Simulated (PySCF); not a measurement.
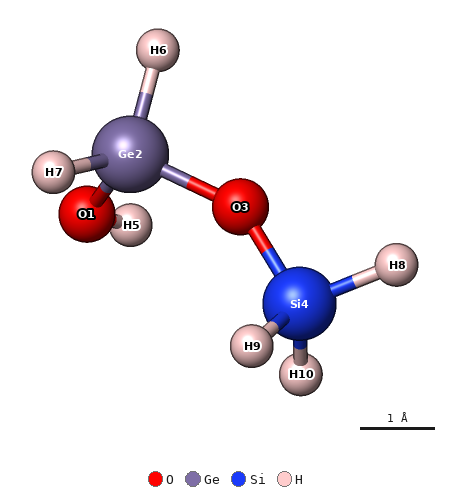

Fig. 1: The input geometry (ball-and-stick view, seen at a tilt; atoms are numbered from 1 in the order of the input). Sticks mark near contacts. Bond lengths as drawn: Ge–H 1.49 to 1.50 Å, Ge–O 1.73 Å, H–O 0.96 Å, H–Si 1.46 to 1.47 Å and O–Si 1.62 Å.

## GeSiH6O2: geometry relaxation

GeSiH6O2, SMILES [OH][GeH2][O][SiH3], computed with PBE0-D3(BJ)/def2-SVPD geometry optimisation, gas phase (PySCF 2.14.0).

## Input file
```
{"job": {"xc": "PBE0", "basis": "def2-SVPD", "d3": "d3bj", "grid": 2, "kind": "geom"}, "charge": 0, "multiplicity": 1}
O     -0.290997    -2.248701     0.086597
Ge    -1.233948    -0.803158     0.099169
O     -0.210618     0.529794    -0.324542
Si     1.102108     1.423802     0.015761
H      0.274907    -2.420762    -0.664321
H     -2.274553    -0.790187    -0.982323
H     -1.702656    -0.693629     1.512801
H      1.008453     2.500103    -0.966186
H      1.027024     1.902058     1.396988
H      2.300280     0.600681    -0.173945
```

The first line tells a small driver script what to run in PySCF; the rest is the geometry in Å.

Hardware: 1 CPU thread, shared host.

Run as:
```bash
OMP_NUM_THREADS=1 python <driver script> task.json out
```

## Output
```
step   0  E = -2519.61556189  max force = 0.026025
step   1  E = -2519.62136762  max force = 0.015057
step   2  E = -2519.62266284  max force = 0.004776
step   3  E = -2519.62290599  max force = 0.002975
step   4  E = -2519.62312252  max force = 0.002881
step   5  E = -2519.62333603  max force = 0.003570
step   6  E = -2519.62343445  max force = 0.002086
step   7  E = -2519.62348114  max force = 0.000579
step   8  E = -2519.62349899  max force = 0.000535
step   9  E = -2519.62351169  max force = 0.000635
step  10  E = -2519.62353347  max force = 0.000720
step  11  E = -2519.62355538  max force = 0.000632
step  12  E = -2519.62356563  max force = 0.000349
optimisation converged
```

## Trajectory as extended XYZ (Å, eV, eV/Å), 13 frames, from step=0 to step=12
```
10
Properties=species:S:1:pos:R:3:forces:R:3 step=0 energy=-68562.23168
O    -0.2910   -2.2487    0.0866    0.7670  -1.3382   0.2430
Ge   -1.2340   -0.8032    0.0992   -0.6707   0.4287  -0.0591
O    -0.2106    0.5298   -0.3245   -0.5154   0.0175  -0.4488
Si    1.1021    1.4238    0.0158    0.1928   0.1104  -0.0477
H     0.2749   -2.4208   -0.6643    0.0604  -0.0086  -0.2237
H    -2.2746   -0.7902   -0.9823   -0.5275  -0.0833  -0.3941
H    -1.7027   -0.6936    1.5128   -0.3019   0.0815   0.6785
H     1.0085    2.5001   -0.9662    0.3151   0.6436  -0.2534
H     1.0270    1.9021    1.3970    0.1104   0.3033   0.5415
H     2.3003    0.6007   -0.1739    0.5699  -0.1548  -0.0362
10
Properties=species:S:1:pos:R:3:forces:R:3 step=1 energy=-68562.38966
O    -0.2614   -2.2697    0.1376   -0.4818   0.7742   0.0527
Ge   -1.2720   -0.7593    0.1388    0.6169  -0.1703  -0.0791
O    -0.2371    0.6266   -0.3440   -0.3979  -0.4072   0.0697
Si    1.1163    1.5187    0.0279    0.0243   0.0111   0.0521
H     0.1960   -2.4005   -0.6978    0.0200  -0.0513  -0.0486
H    -2.3743   -0.8227   -0.9458    0.2035   0.0106   0.1724
H    -1.7590   -0.6081    1.5965    0.1151  -0.0193  -0.2345
H     1.1661    2.6966   -0.8908   -0.0458  -0.0715   0.0127
H     1.0637    2.0155    1.4387   -0.0132  -0.0588  -0.0151
H     2.3593    0.7092   -0.1596   -0.0412  -0.0174   0.0176
10
Properties=species:S:1:pos:R:3:forces:R:3 step=2 energy=-68562.42490
O    -0.2484   -2.2222    0.1485   -0.1035   0.2456  -0.0538
Ge   -1.2600   -0.7448    0.1322    0.2302  -0.1272   0.0486
O    -0.2523    0.6265   -0.3638   -0.1381  -0.0154  -0.1047
Si    1.1039    1.5013    0.0264    0.0542  -0.0002   0.0653
H     0.2000   -2.3738   -0.6895   -0.0046  -0.0668   0.0272
H    -2.3563   -0.8320   -0.9335   -0.0180  -0.0039  -0.0178
H    -1.7243   -0.5780    1.5791   -0.0114   0.0039   0.0233
H     1.1578    2.6844   -0.8796   -0.0088  -0.0108  -0.0007
H     1.0425    1.9679    1.4452    0.0017  -0.0195   0.0057
H     2.3347    0.6768   -0.1636   -0.0017  -0.0058   0.0069
10
Properties=species:S:1:pos:R:3:forces:R:3 step=3 energy=-68562.43152
O    -0.2364   -2.1936    0.1563    0.0540  -0.0012  -0.0383
Ge   -1.2536   -0.7339    0.1262   -0.0149  -0.0583   0.0851
O    -0.2640    0.6365   -0.3872   -0.0426   0.1129  -0.1530
Si    1.0982    1.4935    0.0240    0.0531  -0.0196   0.0694
H     0.2027   -2.3771   -0.6800   -0.0192  -0.0416   0.0270
H    -2.3574   -0.8448   -0.9299   -0.0218   0.0026  -0.0172
H    -1.7083   -0.5525    1.5747   -0.0201   0.0009   0.0220
H     1.1628    2.6900   -0.8619    0.0009   0.0044  -0.0004
H     1.0325    1.9288    1.4523    0.0050  -0.0024   0.0061
H     2.3212    0.6592   -0.1729    0.0058   0.0022  -0.0006
10
Properties=species:S:1:pos:R:3:forces:R:3 step=4 energy=-68562.43741
O    -0.2184   -2.1620    0.1684    0.1376  -0.1438   0.0165
Ge   -1.2473   -0.7186    0.1173   -0.1482   0.0138   0.0734
O    -0.2803    0.6569   -0.4246    0.0043   0.1369  -0.1452
Si    1.0922    1.4841    0.0209    0.0388  -0.0335   0.0579
H     0.2029   -2.3929   -0.6644   -0.0300  -0.0046  -0.0017
H    -2.3619   -0.8615   -0.9247   -0.0076   0.0079  -0.0132
H    -1.6924   -0.5162    1.5670   -0.0122  -0.0031   0.0115
H     1.1751    2.7044   -0.8293    0.0059   0.0123   0.0025
H     1.0223    1.8722    1.4626    0.0048   0.0076   0.0044
H     2.3055    0.6396   -0.1917    0.0066   0.0064  -0.0059
10
Properties=species:S:1:pos:R:3:forces:R:3 step=5 energy=-68562.44322
O    -0.1888   -2.1196    0.1881    0.1468  -0.1681   0.0797
Ge   -1.2405   -0.6956    0.1049   -0.1836   0.0582   0.0262
O    -0.3042    0.6892   -0.4805    0.0267   0.0794  -0.0804
Si    1.0839    1.4678    0.0166    0.0202  -0.0243   0.0244
H     0.2007   -2.4121   -0.6398   -0.0344   0.0264  -0.0425
H    -2.3664   -0.8829   -0.9191    0.0113   0.0066  -0.0078
H    -1.6744   -0.4630    1.5545    0.0026  -0.0053  -0.0013
H     1.1951    2.7256   -0.7734    0.0068   0.0124   0.0071
H     1.0085    1.7843    1.4758    0.0014   0.0086   0.0025
H     2.2838    0.6123   -0.2255    0.0022   0.0061  -0.0078
10
Properties=species:S:1:pos:R:3:forces:R:3 step=6 energy=-68562.44590
O    -0.1671   -2.0931    0.2049    0.0849  -0.0870   0.0750
Ge   -1.2391   -0.6810    0.0979   -0.1073   0.0492  -0.0058
O    -0.3187    0.7091   -0.5146    0.0227   0.0084  -0.0127
Si    1.0792    1.4552    0.0135    0.0063  -0.0071   0.0011
H     0.1971   -2.4148   -0.6237   -0.0279   0.0253  -0.0465
H    -2.3654   -0.8975   -0.9199    0.0158   0.0016  -0.0043
H    -1.6691   -0.4294    1.5457    0.0058  -0.0029  -0.0073
H     1.2074    2.7389   -0.7312    0.0020   0.0061   0.0066
H     1.0021    1.7224    1.4828   -0.0007   0.0029   0.0007
H     2.2712    0.5963   -0.2540   -0.0015   0.0034  -0.0069
10
Properties=species:S:1:pos:R:3:forces:R:3 step=7 energy=-68562.44717
O    -0.1571   -2.0828    0.2180    0.0168  -0.0043   0.0296
Ge   -1.2415   -0.6758    0.0957   -0.0114   0.0261  -0.0123
O    -0.3228    0.7151   -0.5254    0.0074  -0.0298   0.0219
Si    1.0792    1.4488    0.0124   -0.0052   0.0016  -0.0055
H     0.1922   -2.4080   -0.6161   -0.0143   0.0084  -0.0234
H    -2.3596   -0.9064   -0.9275    0.0101  -0.0015  -0.0021
H    -1.6768   -0.4155    1.5402    0.0009   0.0005  -0.0069
H     1.2088    2.7470   -0.7070   -0.0023   0.0008   0.0035
H     1.0064    1.6901    1.4866    0.0002  -0.0027  -0.0001
H     2.2688    0.5936   -0.2754   -0.0021   0.0009  -0.0048
10
Properties=species:S:1:pos:R:3:forces:R:3 step=8 energy=-68562.44766
O    -0.1543   -2.0787    0.2278   -0.0113   0.0275  -0.0049
Ge   -1.2440   -0.6742    0.0948    0.0246   0.0063  -0.0069
O    -0.3225    0.7153   -0.5256    0.0020  -0.0272   0.0238
Si    1.0809    1.4460    0.0126   -0.0077   0.0052  -0.0062
H     0.1889   -2.4019   -0.6100   -0.0040  -0.0054  -0.0015
H    -2.3517   -0.9117   -0.9375    0.0019  -0.0026  -0.0012
H    -1.6894   -0.4094    1.5349   -0.0033   0.0014  -0.0029
H     1.2030    2.7535   -0.6912   -0.0027  -0.0003   0.0022
H     1.0163    1.6699    1.4898    0.0015  -0.0050   0.0003
H     2.2704    0.5975   -0.2941   -0.0010   0.0000  -0.0027
10
Properties=species:S:1:pos:R:3:forces:R:3 step=9 energy=-68562.44800
O    -0.1525   -2.0726    0.2392   -0.0174   0.0327  -0.0230
Ge   -1.2460   -0.6718    0.0923    0.0263  -0.0073  -0.0014
O    -0.3224    0.7164   -0.5259    0.0038  -0.0135   0.0177
Si    1.0826    1.4433    0.0128   -0.0068   0.0058  -0.0061
H     0.1872   -2.3998   -0.5989    0.0021  -0.0125   0.0121
H    -2.3424   -0.9178   -0.9498   -0.0037  -0.0022  -0.0006
H    -1.7048   -0.4013    1.5268   -0.0052   0.0010   0.0004
H     1.1938    2.7631   -0.6697   -0.0017   0.0005   0.0017
H     1.0299    1.6420    1.4941    0.0022  -0.0048   0.0008
H     2.2721    0.6045   -0.3193    0.0003   0.0002  -0.0016
10
Properties=species:S:1:pos:R:3:forces:R:3 step=10 energy=-68562.44859
O    -0.1500   -2.0586    0.2633   -0.0159   0.0259  -0.0370
Ge   -1.2499   -0.6663    0.0849    0.0137  -0.0214   0.0061
O    -0.3226    0.7206   -0.5267    0.0082   0.0096   0.0050
Si    1.0862    1.4388    0.0130   -0.0047   0.0033  -0.0043
H     0.1865   -2.4012   -0.5701    0.0085  -0.0169   0.0248
H    -2.3233   -0.9304   -0.9764   -0.0085  -0.0003   0.0000
H    -1.7382   -0.3843    1.5071   -0.0059  -0.0005   0.0042
H     1.1729    2.7853   -0.6190    0.0002   0.0019   0.0012
H     1.0613    1.5783    1.5017    0.0026  -0.0025   0.0010
H     2.2748    0.6239   -0.3761    0.0019   0.0009  -0.0010
10
Properties=species:S:1:pos:R:3:forces:R:3 step=11 energy=-68562.44919
O    -0.1485   -2.0408    0.2924   -0.0080   0.0107  -0.0325
Ge   -1.2547   -0.6597    0.0744   -0.0023  -0.0241   0.0087
O    -0.3238    0.7276   -0.5279    0.0094   0.0233  -0.0045
Si    1.0901    1.4344    0.0130   -0.0024  -0.0013  -0.0018
H     0.1888   -2.4077   -0.5302    0.0097  -0.0127   0.0243
H    -2.3008   -0.9449   -1.0087   -0.0082   0.0016   0.0000
H    -1.7793   -0.3655    1.4809   -0.0043  -0.0018   0.0052
H     1.1474    2.8120   -0.5515    0.0018   0.0028   0.0008
H     1.1023    1.4973    1.5070    0.0020   0.0005   0.0006
H     2.2760    0.6535   -0.4477    0.0023   0.0010  -0.0008
10
Properties=species:S:1:pos:R:3:forces:R:3 step=12 energy=-68562.44947
O    -0.1488   -2.0322    0.3061   -0.0006  -0.0006  -0.0130
Ge   -1.2574   -0.6571    0.0681   -0.0068  -0.0137   0.0041
O    -0.3251    0.7324   -0.5274    0.0041   0.0179  -0.0040
Si    1.0919    1.4332    0.0130   -0.0003  -0.0042  -0.0011
H     0.1935   -2.4139   -0.5073    0.0051  -0.0042   0.0109
H    -2.2907   -0.9510   -1.0253   -0.0035   0.0020  -0.0001
H    -1.8007   -0.3594    1.4670   -0.0011  -0.0017   0.0027
H     1.1344    2.8257   -0.5154    0.0012   0.0019   0.0004
H     1.1252    1.4566    1.5078    0.0007   0.0017   0.0006
H     2.2753    0.6718   -0.4850    0.0011   0.0008  -0.0005
```

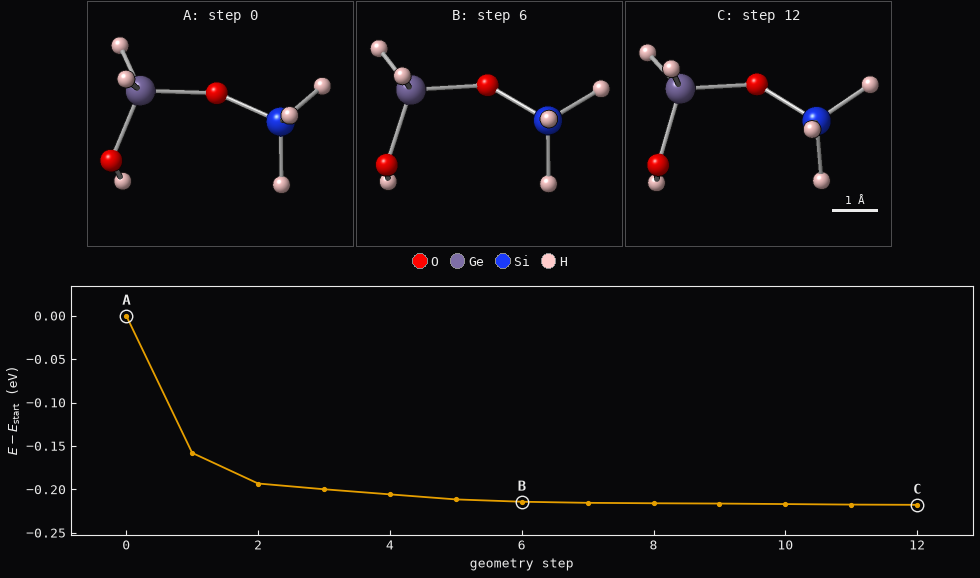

Fig. 2: Frames of the relaxation (ball-and-stick view, seen at a tilt) above the curves, on which the letters mark them (steps are counted from 0).

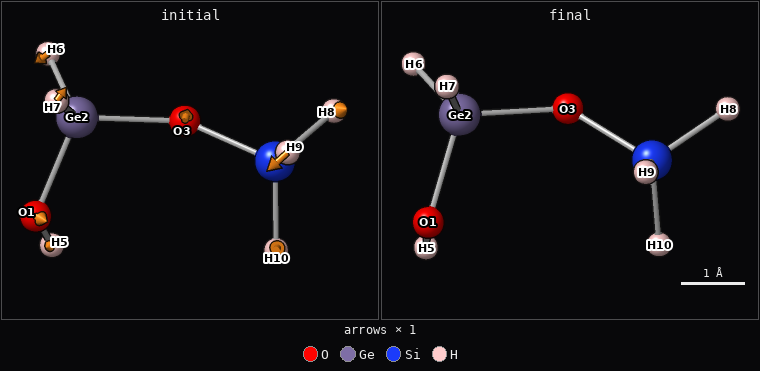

Fig. 3: Before (left) and after (right) the relaxation, at one scale (ball-and-stick view, seen at a tilt). The orange arrows give the displacements, at true length. The energy falls by 0.218 eV in 12 geometry steps. Largest force component: 1.3 eV/Å at the start, 0.018 eV/Å at the end. H9 moves most after the best rigid fit: 0.47 Å. Largest moves by element: H 0.47 Å, O 0.33 Å, Si 0.08 Å, Ge 0.07 Å. Distances before and after: O3–Si4 1.624 → 1.671 Å, Ge2–O3 1.733 → 1.776 Å, Ge2–H7 1.493 → 1.530 Å, Ge2–H6 1.501 → 1.533 Å. Among the angles that change: Ge2–O3–Si4 148.1° → 131.7°, O3–Si4–H8 102.3° → 107.6°, Ge2–O1–H5 118.7° → 114.5°. (Atoms are counted from 1 in the order of the input.)

## Summary

```tsv
quantity	value
outcome	converged
total energy	−2519.623566 hartree
dipole moment	1.07 D
point group	C1
wall time	4.2 min
peak memory	0.72 GiB
```

Hardware used: one thread of Arm Neoverse N1. The machine was shared with other jobs.
